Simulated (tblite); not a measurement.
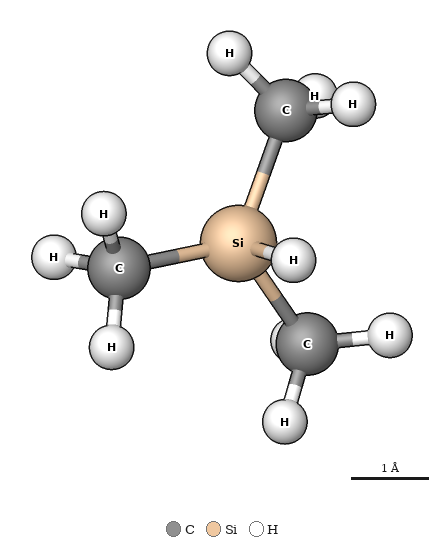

**Figure 1.** The input geometry (ball-and-stick view, seen at a tilt).

Run report: C$_{3}$H$_{10}$Si, geometry relaxation (part 1 of 2)

C$_{3}$H$_{10}$Si, SMILES C[SiH](C)C, computed with GFN2-xTB geometry optimisation, gas phase (tblite 0.8.0).

### The program's output
```
step      E/eV     max force
  0    -358.69827    3.825
  1    -359.16655    2.068
  2    -359.33584    1.585
  3    -359.48563    1.549
  4    -359.63236    0.853
  5    -359.68460    0.476
  6    -359.71418    0.432
  7    -359.73887    0.480
  8    -359.77087    0.639
  9    -359.80723    0.628
 10    -359.84533    0.593
 11    -359.87408    0.557
 12    -359.89465    0.440
 13    -359.91848    0.428
 14    -359.93644    0.291
 15    -359.95038    0.259
 16    -359.96416    0.375
 17    -359.97799    0.428
 18    -359.99139    0.285
 19    -360.00131    0.216
 20    -360.00744    0.206
 21    -360.01222    0.173
 22    -360.01438    0.097
 23    -360.01491    0.048
 24    -360.01506    0.050
 25    -360.01520    0.047
 26    -360.01541    0.042
 27    -360.01568    0.051
 28    -360.01597    0.050
 29    -360.01622    0.049
 30    -360.01642    0.049
 31    -360.01658    0.041
 32    -360.01672    0.031
 33    -360.01685    0.033
 34    -360.01697    0.040
 35    -360.01712    0.049
 36    -360.01734    0.054
 37    -360.01766    0.066
 38    -360.01809    0.072
 39    -360.01853    0.051
 40    -360.01892    0.055
 41    -360.01932    0.063
 42    -360.01985    0.070
 43    -360.02051    0.082
 44    -360.02122    0.093
 45    -360.02194    0.096
 46    -360.02264    0.081
 47    -360.02337    0.091
 48    -360.02406    0.072
 49    -360.02455    0.046
 50    -360.02462    0.090
 51    -360.02502    0.042
 52    -360.02519    0.035
 53    -360.02582    0.047
 54    -360.02621    0.061
 55    -360.02747    0.082
 56    -360.03009    0.146
 57    -360.02988    0.259
 58    -360.01611    0.558
 59    -360.03244    0.110
 60    -360.03338    0.099
 61    -360.02551    0.551
 62    -360.03559    0.093
 63    -360.03689    0.070
 64    -360.03527    0.309
 65    -360.03883    0.047
 66    -360.03938    0.044
 67    -360.03999    0.064
 68    -360.04031    0.062
 69    -360.04066    0.041
 70    -360.04090    0.041
 71    -360.04101    0.032
 72    -360.04108    0.016
 73    -360.04110    0.010
 74    -360.04111    0.009
```

### Trajectory as extended XYZ (Å, eV, eV/Å), 34 of the 75 frames kept, from step=0 to step=74
```
14
Properties=species:S:1:pos:R:3:forces:R:3 step=0 energy=-358.69827
C    -1.4402    1.0874    0.0078   -2.7610   1.7580   1.5210
Si   -0.0165   -0.0114    0.0340    1.5540  -0.1700  -3.1780
C     1.6713    0.6970    0.3166    0.9930   1.3100   0.6840
C    -0.2075   -1.8160   -0.1127   -0.5550  -2.8990   2.4330
H    -1.2316    2.0140   -0.5324   -0.0540  -0.3560   0.0280
H    -1.6887    1.4047    1.0436   -0.2430  -0.0230  -0.5170
H    -2.3560    0.6210   -0.4108    0.6990   0.3420   0.2360
H     1.9811    1.1961   -0.6270   -0.0850  -0.4410   0.7990
H     2.4196   -0.0528    0.5818   -0.1460   0.3980   0.0720
H     1.6156    1.5014    1.0776    0.4690  -0.5810  -0.2350
H     0.6779   -2.3107   -0.5395   -0.5570   0.3230   0.1280
H    -1.1185   -2.1199   -0.6502    0.5870   0.1930   0.1750
H    -0.3209   -2.2344    0.9508    0.0920  -0.0020  -1.3540
H     0.1503    0.0555   -1.4440    0.0080   0.1480  -0.7920
14
Properties=species:S:1:pos:R:3:forces:R:3 step=2 energy=-359.33584
C    -1.4922    1.1225    0.0429    0.3930  -0.1400   0.0410
Si    0.0106   -0.0132   -0.0638   -0.0940  -0.0200  -0.8330
C     1.6981    0.7269    0.3334   -0.2440  -0.1700  -0.0080
C    -0.2193   -1.8823   -0.0540    0.0820   0.4310  -0.3350
H    -1.2364    2.0064   -0.5317   -0.2350   0.0610   0.0500
H    -1.7036    1.4105    1.0453   -0.4460   0.2830   0.6100
H    -2.3430    0.6302   -0.4053   -0.1540   0.1160   0.0530
H     1.9833    1.1862   -0.6040    0.3800   0.1450   0.1250
H     2.4171   -0.0390    0.5857    0.1600   0.1520   0.1920
H     1.6321    1.4912    1.0793    0.3050   0.2170   0.4680
H     0.6601   -2.3047   -0.5341   -0.1950  -0.1910   0.1400
H    -1.1015   -2.1168   -0.6439    0.1270  -0.1610   0.1440
H    -0.3207   -2.2463    0.9284   -0.1480  -0.8080   0.9330
H     0.1512    0.0603   -1.4827    0.0690   0.0870  -1.5810
14
Properties=species:S:1:pos:R:3:forces:R:3 step=4 energy=-359.63236
C    -1.4989    1.1349    0.0730    0.5710  -0.4080  -0.1930
Si    0.0208   -0.0126   -0.1914   -0.2100   0.1490   0.4410
C     1.6987    0.7372    0.3461   -0.4750  -0.2740  -0.1700
C    -0.2229   -1.8999   -0.0203    0.1100   0.8150  -0.2260
H    -1.2582    2.0075   -0.5264   -0.2420   0.2240   0.2040
H    -1.7450    1.4333    1.0859    0.0350  -0.0740  -0.0940
H    -2.3455    0.6462   -0.3959   -0.1820   0.1070   0.1780
H     2.0153    1.1918   -0.5784    0.4800   0.3590  -0.0170
H     2.4267   -0.0183    0.6034    0.0620  -0.0410   0.1660
H     1.6653    1.4967    1.1127   -0.0430  -0.0300   0.1340
H     0.6367   -2.3181   -0.5211    0.1590  -0.4180   0.1220
H    -1.0841   -2.1288   -0.6302   -0.2350  -0.3070   0.1100
H    -0.3299   -2.3082    0.9672   -0.0290  -0.1070   0.1940
H     0.1567    0.0702   -1.6291   -0.0020   0.0050  -0.8490
14
Properties=species:S:1:pos:R:3:forces:R:3 step=7 energy=-359.73887
C    -1.4784    1.1221    0.0734   -0.2340   0.1620  -0.0790
Si    0.0186   -0.0003   -0.2346    0.1800  -0.0170  -0.3870
C     1.6826    0.7327    0.3390    0.2450   0.1330  -0.0640
C    -0.2194   -1.8737   -0.0155   -0.0250  -0.2990  -0.0270
H    -1.2868    2.0244   -0.5037   -0.0940   0.1160   0.1310
H    -1.7496    1.4287    1.0843    0.2800  -0.2310  -0.1030
H    -2.3563    0.6617   -0.3744   -0.0330  -0.0050   0.0920
H     2.0649    1.2197   -0.5579    0.1850   0.1100   0.1900
H     2.4254   -0.0110    0.6217   -0.1880  -0.0500   0.0100
H     1.6688    1.4857    1.1277   -0.2480  -0.1950  -0.0890
H     0.6331   -2.3520   -0.4992   -0.0430  -0.0600   0.1650
H    -1.0898   -2.1554   -0.6087    0.0010  -0.0560   0.1650
H    -0.3328   -2.3239    0.9766    0.0560   0.4220  -0.2210
H     0.1555    0.0733   -1.7333   -0.0810  -0.0320   0.2150
14
Properties=species:S:1:pos:R:3:forces:R:3 step=9 energy=-359.80723
C    -1.4713    1.1178    0.0560   -0.2470   0.2140  -0.0280
Si    0.0282    0.0103   -0.2835    0.1670  -0.1460  -0.5880
C     1.6860    0.7349    0.3209    0.2190   0.1230   0.0030
C    -0.2159   -1.8637   -0.0280   -0.0320  -0.3580  -0.0140
H    -1.3207    2.0544   -0.4699    0.0120   0.0900  -0.1200
H    -1.7177    1.3967    1.0691    0.2630  -0.1790   0.3880
H    -2.3726    0.6725   -0.3469   -0.0600  -0.1200  -0.1480
H     2.1281    1.2592   -0.5258    0.0450  -0.0310   0.0920
H     2.4048   -0.0145    0.6375   -0.0870  -0.1550  -0.0770
H     1.6394    1.4567    1.1297   -0.2920  -0.0050   0.0560
H     0.6317   -2.3908   -0.4645   -0.0240   0.0810  -0.0660
H    -1.1007   -2.1861   -0.5746    0.0390   0.0750  -0.0700
H    -0.3289   -2.2864    0.9649    0.0320   0.4150   0.2480
H     0.1455    0.0711   -1.7893   -0.0360  -0.0050   0.3230
14
Properties=species:S:1:pos:R:3:forces:R:3 step=11 energy=-359.87408
C    -1.4736    1.1226    0.0327    0.0530  -0.0130   0.1420
Si    0.0452    0.0138   -0.3602   -0.1120  -0.0350   0.0440
C     1.6988    0.7417    0.2997   -0.1510  -0.0720   0.0840
C    -0.2128   -1.8673   -0.0467    0.0030   0.0640   0.0990
H    -1.3572    2.0936   -0.4410    0.0140  -0.0760  -0.1770
H    -1.6592    1.3453    1.0753    0.2340  -0.1720   0.3050
H    -2.3948    0.6758   -0.3276    0.0570  -0.0370  -0.1990
H     2.2010    1.3014   -0.4865   -0.0350  -0.1150   0.0190
H     2.3763   -0.0311    0.6483    0.0220  -0.1050  -0.1320
H     1.5829    1.4243    1.1340   -0.2180   0.0630   0.0600
H     0.6318   -2.4298   -0.4331    0.0040   0.0620  -0.2240
H    -1.1129   -2.2156   -0.5444    0.0490   0.0780  -0.2300
H    -0.3218   -2.2105    0.9709    0.0200   0.3290   0.4490
H     0.1323    0.0678   -1.8258    0.0620   0.0300  -0.2410
14
Properties=species:S:1:pos:R:3:forces:R:3 step=13 energy=-359.91848
C    -1.4753    1.1265    0.0299    0.2040  -0.1910   0.1150
Si    0.0485    0.0126   -0.4009   -0.1570   0.0750   0.2740
C     1.6984    0.7420    0.2942   -0.2840  -0.1520   0.0560
C    -0.2117   -1.8703   -0.0483    0.0160   0.2900   0.1540
H    -1.3754    2.1084   -0.4373    0.0070  -0.2250   0.0250
H    -1.6058    1.3016    1.0986    0.1020  -0.1020  -0.0950
H    -2.4010    0.6744   -0.3314    0.1950   0.0800   0.0040
H     2.2360    1.3146   -0.4616   -0.1460  -0.1370   0.0560
H     2.3594   -0.0485    0.6431   -0.0150   0.0250  -0.0720
H     1.5325    1.4086    1.1379   -0.0670  -0.0380  -0.0380
H     0.6307   -2.4441   -0.4313   -0.0840   0.0820  -0.0440
H    -1.1145   -2.2244   -0.5436    0.1150   0.0640  -0.0400
H    -0.3151   -2.1372    1.0014    0.0330   0.1950   0.0230
H     0.1290    0.0678   -1.8551    0.0810   0.0360  -0.4190
14
Properties=species:S:1:pos:R:3:forces:R:3 step=16 energy=-359.96416
C    -1.4577    1.1116    0.0387    0.0340  -0.0380  -0.0670
Si    0.0400    0.0169   -0.4279    0.1370  -0.0050  -0.3490
C     1.6710    0.7275    0.2966    0.0260   0.0020  -0.0180
C    -0.2096   -1.8454   -0.0355    0.0050   0.0720  -0.0820
H    -1.3841    2.0921   -0.4318    0.1250  -0.0730   0.1420
H    -1.5544    1.2571    1.1135   -0.0200  -0.0150  -0.1140
H    -2.3832    0.6786   -0.3341    0.0330  -0.0790   0.1260
H     2.2386    1.3049   -0.4355   -0.2510  -0.0730   0.0120
H     2.3423   -0.0605    0.6315   -0.1150  -0.0050   0.0630
H     1.4852    1.3920    1.1392    0.0000  -0.1120  -0.0230
H     0.6176   -2.4382   -0.4321   -0.0300   0.1690   0.1920
H    -1.0996   -2.2186   -0.5446    0.0170   0.1080   0.1930
H    -0.3064   -2.0584    1.0304    0.0170   0.0340  -0.2050
H     0.1360    0.0723   -1.9128    0.0230   0.0160   0.1290
14
Properties=species:S:1:pos:R:3:forces:R:3 step=18 energy=-359.99139
C    -1.4363    1.0932    0.0324   -0.1050   0.0690  -0.0150
Si    0.0468    0.0237   -0.4861    0.1460  -0.0430  -0.2410
C     1.6504    0.7153    0.2903    0.1090   0.0470   0.0270
C    -0.2059   -1.8127   -0.0388   -0.0190  -0.1110  -0.0380
H    -1.3906    2.0846   -0.4044    0.1900   0.1080   0.0300
H    -1.5055    1.2109    1.1092   -0.0020  -0.0140   0.0320
H    -2.3732    0.6776   -0.3165   -0.0950  -0.2110   0.0340
H     2.2402    1.3056   -0.4064   -0.1690   0.0190  -0.1030
H     2.3134   -0.0726    0.6333   -0.0710  -0.1010   0.0710
H     1.4387    1.3608    1.1388   -0.0220  -0.0530   0.0260
H     0.6073   -2.4330   -0.4057    0.1660   0.1180   0.0960
H    -1.0929   -2.2154   -0.5185   -0.1630   0.1140   0.0840
H    -0.2969   -1.9824    1.0317    0.0000   0.0310  -0.0590
H     0.1403    0.0764   -1.9638    0.0350   0.0280   0.0560
14
Properties=species:S:1:pos:R:3:forces:R:3 step=20 energy=-360.00744
C    -1.4259    1.0825    0.0247   -0.0520   0.0130   0.0080
Si    0.0581    0.0269   -0.5347   -0.0540  -0.0020   0.1210
C     1.6410    0.7076    0.2861   -0.0100  -0.0350   0.0280
C    -0.2040   -1.7941   -0.0454   -0.0120  -0.0530   0.0080
H    -1.3845    2.0867   -0.3821    0.1160   0.0770  -0.0170
H    -1.4663    1.1737    1.1059   -0.0010  -0.0160   0.0380
H    -2.3715    0.6642   -0.3016   -0.0300  -0.1250  -0.0100
H     2.2335    1.3093   -0.3918   -0.0240   0.0700  -0.1190
H     2.2873   -0.0888    0.6382    0.0020  -0.0780   0.0280
H     1.4003    1.3341    1.1389   -0.0070   0.0080   0.0500
H     0.6114   -2.4237   -0.3808    0.1750   0.0230  -0.0040
H    -1.0994   -2.2069   -0.4947   -0.1550   0.0620  -0.0100
H    -0.2895   -1.9202    1.0285   -0.0110   0.0170   0.0680
H     0.1453    0.0806   -1.9957    0.0650   0.0400  -0.1910
14
Properties=species:S:1:pos:R:3:forces:R:3 step=22 energy=-360.01438
C    -1.4256    1.0793    0.0243    0.0190  -0.0220  -0.0120
Si    0.0588    0.0269   -0.5444   -0.0810   0.0050   0.0540
C     1.6368    0.7026    0.2883   -0.0360  -0.0250  -0.0260
C    -0.2045   -1.7909   -0.0458    0.0030   0.0210  -0.0020
H    -1.3697    2.0870   -0.3770    0.0020  -0.0040  -0.0030
H    -1.4572    1.1633    1.1070   -0.0160  -0.0110   0.0130
H    -2.3697    0.6501   -0.2982    0.0180   0.0050  -0.0100
H     2.2187    1.3089   -0.3971    0.0200   0.0250  -0.0250
H     2.2791   -0.0985    0.6406    0.0140  -0.0040  -0.0120
H     1.3905    1.3269    1.1416    0.0170   0.0020   0.0300
H     0.6228   -2.4120   -0.3736    0.0280  -0.0120  -0.0110
H    -1.1092   -2.1951   -0.4881   -0.0250  -0.0020  -0.0050
H    -0.2879   -1.9018    1.0301   -0.0120  -0.0080   0.0610
H     0.1531    0.0854   -2.0121    0.0500   0.0310  -0.0520
14
Properties=species:S:1:pos:R:3:forces:R:3 step=25 energy=-360.01520
C    -1.4267    1.0797    0.0258   -0.0100   0.0060   0.0040
Si    0.0543    0.0263   -0.5387    0.0180  -0.0040  -0.0170
C     1.6359    0.7023    0.2883    0.0070   0.0110  -0.0090
C    -0.2051   -1.7927   -0.0437   -0.0060  -0.0090   0.0130
H    -1.3672    2.0853   -0.3800   -0.0040   0.0020   0.0050
H    -1.4646    1.1676    1.1084   -0.0070  -0.0130  -0.0040
H    -2.3685    0.6499   -0.3008   -0.0090   0.0040  -0.0100
H     2.2155    1.3080   -0.4018   -0.0070   0.0020   0.0010
H     2.2824   -0.0970    0.6390   -0.0090   0.0020  -0.0240
H     1.3976    1.3294    1.1435    0.0090  -0.0220  -0.0060
H     0.6245   -2.4104   -0.3766   -0.0120   0.0060   0.0110
H    -1.1102   -2.1937   -0.4904    0.0040  -0.0080   0.0150
H    -0.2897   -1.9107    1.0333   -0.0030   0.0020  -0.0080
H     0.1575    0.0880   -2.0108    0.0300   0.0210   0.0300
14
Properties=species:S:1:pos:R:3:forces:R:3 step=27 energy=-360.01568
C    -1.4270    1.0790    0.0256   -0.0310   0.0160   0.0140
Si    0.0524    0.0258   -0.5389    0.0480   0.0020   0.0170
C     1.6344    0.7024    0.2854    0.0330   0.0190   0.0180
C    -0.2059   -1.7926   -0.0418   -0.0110  -0.0210   0.0230
H    -1.3669    2.0847   -0.3795   -0.0010   0.0070   0.0090
H    -1.4677    1.1654    1.1086   -0.0010  -0.0110  -0.0160
H    -2.3684    0.6505   -0.3030   -0.0210  -0.0020  -0.0130
H     2.2140    1.3093   -0.4040   -0.0180   0.0000   0.0030
H     2.2819   -0.0966    0.6345    0.0010  -0.0160  -0.0300
H     1.4011    1.3262    1.1445   -0.0060  -0.0110  -0.0150
H     0.6243   -2.4092   -0.3756   -0.0170   0.0050   0.0160
H    -1.1109   -2.1945   -0.4882    0.0040  -0.0090   0.0120
H    -0.2911   -1.9119    1.0358    0.0050   0.0130  -0.0330
H     0.1658    0.0936   -2.0079    0.0150   0.0100  -0.0070
14
Properties=species:S:1:pos:R:3:forces:R:3 step=29 energy=-360.01622
C    -1.4282    1.0779    0.0246   -0.0150  -0.0010   0.0000
Si    0.0530    0.0257   -0.5414    0.0110   0.0140   0.0340
C     1.6339    0.7025    0.2821    0.0260   0.0000   0.0240
C    -0.2074   -1.7918   -0.0396   -0.0050   0.0050   0.0020
H    -1.3674    2.0856   -0.3763   -0.0040  -0.0030   0.0160
H    -1.4674    1.1580    1.1081   -0.0070  -0.0020  -0.0140
H    -2.3699    0.6506   -0.3055   -0.0110   0.0040  -0.0120
H     2.2127    1.3125   -0.4048   -0.0160   0.0040   0.0060
H     2.2793   -0.0990    0.6270    0.0310  -0.0270  -0.0270
H     1.4007    1.3193    1.1451   -0.0080   0.0160   0.0010
H     0.6234   -2.4082   -0.3713   -0.0110  -0.0070   0.0130
H    -1.1124   -2.1964   -0.4828    0.0000  -0.0070   0.0010
H    -0.2919   -1.9062    1.0378    0.0070   0.0100  -0.0080
H     0.1773    0.1014   -2.0074    0.0010  -0.0040  -0.0350
14
Properties=species:S:1:pos:R:3:forces:R:3 step=31 energy=-360.01658
C    -1.4298    1.0772    0.0238    0.0080  -0.0130  -0.0140
Si    0.0542    0.0267   -0.5419   -0.0190   0.0090  -0.0090
C     1.6355    0.7026    0.2815   -0.0020  -0.0180   0.0070
C    -0.2085   -1.7910   -0.0384    0.0030   0.0200  -0.0150
H    -1.3686    2.0864   -0.3732   -0.0040  -0.0030   0.0120
H    -1.4676    1.1533    1.1072   -0.0160   0.0010   0.0000
H    -2.3718    0.6512   -0.3077    0.0010   0.0040  -0.0100
H     2.2120    1.3151   -0.4045   -0.0080   0.0060   0.0080
H     2.2798   -0.1021    0.6207    0.0380  -0.0100  -0.0130
H     1.3999    1.3161    1.1458    0.0090   0.0140   0.0150
H     0.6218   -2.4087   -0.3677    0.0010  -0.0100   0.0050
H    -1.1132   -2.1985   -0.4793   -0.0040   0.0050  -0.0040
H    -0.2919   -1.9020    1.0388    0.0020   0.0070   0.0170
H     0.1840    0.1056   -2.0095   -0.0090  -0.0120   0.0000
14
Properties=species:S:1:pos:R:3:forces:R:3 step=34 energy=-360.01697
C    -1.4319    1.0760    0.0227   -0.0030   0.0070   0.0020
Si    0.0538    0.0280   -0.5405    0.0080  -0.0120  -0.0140
C     1.6374    0.7011    0.2829   -0.0050   0.0000  -0.0080
C    -0.2096   -1.7898   -0.0372    0.0030  -0.0090   0.0060
H    -1.3694    2.0862   -0.3703    0.0000   0.0110  -0.0030
H    -1.4742    1.1517    1.1060   -0.0120  -0.0120   0.0020
H    -2.3735    0.6526   -0.3128    0.0020  -0.0050  -0.0120
H     2.2082    1.3174   -0.4050   -0.0030   0.0050   0.0050
H     2.2872   -0.1045    0.6122    0.0050   0.0230   0.0030
H     1.4046    1.3158    1.1481    0.0230  -0.0320   0.0080
H     0.6200   -2.4095   -0.3651    0.0050   0.0020  -0.0010
H    -1.1138   -2.1992   -0.4779   -0.0020   0.0180   0.0000
H    -0.2924   -1.9020    1.0407   -0.0030   0.0180  -0.0050
H     0.1894    0.1082   -2.0085   -0.0180  -0.0150   0.0160
14
Properties=species:S:1:pos:R:3:forces:R:3 step=36 energy=-360.01734
C    -1.4336    1.0749    0.0213   -0.0140   0.0190   0.0150
Si    0.0534    0.0281   -0.5407    0.0190  -0.0060   0.0390
C     1.6381    0.6990    0.2829    0.0160   0.0220  -0.0080
C    -0.2103   -1.7885   -0.0360   -0.0010  -0.0200   0.0210
H    -1.3696    2.0870   -0.3672    0.0000   0.0030  -0.0060
H    -1.4813    1.1476    1.1050   -0.0050  -0.0190  -0.0110
H    -2.3746    0.6529   -0.3190    0.0120  -0.0010  -0.0130
H     2.2034    1.3205   -0.4050    0.0000   0.0090  -0.0030
H     2.2947   -0.1050    0.6037   -0.0170   0.0230   0.0050
H     1.4111    1.3114    1.1517    0.0120  -0.0520   0.0050
H     0.6192   -2.4096   -0.3621   -0.0030   0.0060  -0.0020
H    -1.1152   -2.1975   -0.4761    0.0050   0.0140   0.0040
H    -0.2930   -1.8982    1.0427   -0.0050   0.0160  -0.0200
H     0.1935    0.1094   -2.0057   -0.0200  -0.0140  -0.0260
14
Properties=species:S:1:pos:R:3:forces:R:3 step=38 energy=-360.01809
C    -1.4373    1.0733    0.0180   -0.0030   0.0090   0.0120
Si    0.0544    0.0285   -0.5419    0.0060   0.0220   0.0680
C     1.6409    0.6958    0.2812    0.0340   0.0350  -0.0040
C    -0.2113   -1.7859   -0.0331   -0.0020   0.0010   0.0190
H    -1.3717    2.0902   -0.3592    0.0030  -0.0210  -0.0020
H    -1.4932    1.1339    1.1024    0.0000  -0.0150  -0.0180
H    -2.3761    0.6535   -0.3326    0.0310   0.0070  -0.0130
H     2.1960    1.3297   -0.4031    0.0080   0.0220  -0.0170
H     2.3078   -0.1052    0.5866   -0.0260  -0.0040  -0.0050
H     1.4223    1.2956    1.1603   -0.0180  -0.0400   0.0140
H     0.6173   -2.4108   -0.3542   -0.0130   0.0070  -0.0010
H    -1.1183   -2.1933   -0.4703    0.0110   0.0030   0.0060
H    -0.2944   -1.8836    1.0463   -0.0080  -0.0130  -0.0060
H     0.1994    0.1103   -2.0049   -0.0220  -0.0120  -0.0530
```

The GFN2-xTB geometry optimisation behind this (14 atoms in its input) took 0.65 s of wall time on one thread of Arm Neoverse V2. The host was shared, so the time is rough.
